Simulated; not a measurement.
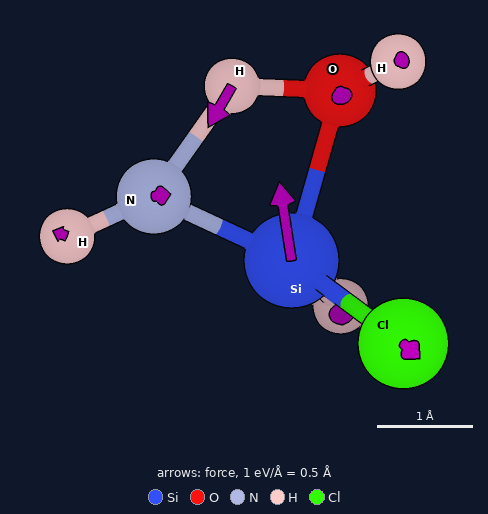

Starting geometry of SiNH4OCl with the computed forces as purple arrows. A ball-and-stick model, seen face on.

The reaction that was planned forms O2–H4 and breaks Si1–O2, N3–H4 (atoms numbered from 1 in input order).

The calculation used RKS PBE0-D4/def2-SVP.

The input:
```yaml
crystal:
  periodic: [false, false, false]
  atoms:
    - {symbol: Si, position_ang: [-0.412700, -0.283200, 0.516300]}
    - {symbol: O, position_ang: [1.213200, -0.374000, -0.384600]}
    - {symbol: N, position_ang: [-0.865800, 0.449500, -0.889200]}
    - {symbol: H, position_ang: [0.509900, 0.163200, -1.154900]}
    - {symbol: H, position_ang: [-0.582600, -1.639700, 0.992600]}
    - {symbol: Cl, position_ang: [-0.028100, 0.823800, 2.190900]}
    - {symbol: H, position_ang: [1.946400, 0.150400, -0.054000]}
    - {symbol: H, position_ang: [-1.780300, 0.710000, -1.217200]}
basis:
  gaussian: {orbitals: def2-SVP}
hamiltonian: {xc: pbe0, dispersion: d4}
relax: {f_tol: 0.04, max_steps: 150, escape_saddle: false, constraints: [{distance: [1, 3]}, {distance: [0, 1]}, {distance: [2, 3]}]}
```

Run as
```bash
dft run in.yaml --threads 4 --pin off --events-out ev --progress --plain --max-ram 9574MiB
```

Q: What follows when this structure is relaxed?

A: It isn't relaxed: the largest force vector, on Si1, is 1.75 eV/Å. The final displacements follow the starting forces only in part (cosine between the two patterns 0.33). Over 5 geometry steps the energy falls by 8.07 kJ/mol. The largest force component left free by the constraints goes from 0.83 to 0.032 eV/Å. The largest moves after the best rigid fit, 0.11 Å, are those of H5 and Cl6. Largest moves by element: H 0.11 Å, Cl 0.11 Å, N 0.05 Å, O 0.03 Å, Si 0.03 Å. Some distances before and after: Si1–Cl6 2.044 → 2.079 Å, Si1–H5 1.448 → 1.480 Å, Si1–N3 1.649 → 1.636 Å, O2–H7 0.960 → 0.968 Å. Among the angles between lasting bonds that change: Si1–N3–H8 130.0° → 138.0°, O2–Si1–H5 102.5° → 108.1°, N3–Si1–H5 131.7° → 127.9°.

A run of the PBE0-D4/def2-SVP calculation behind this (8 atoms in its input) took 7.5 s on 4 threads of Arm Neoverse V2. The host was shared, so the time is rough. The program was a development build.
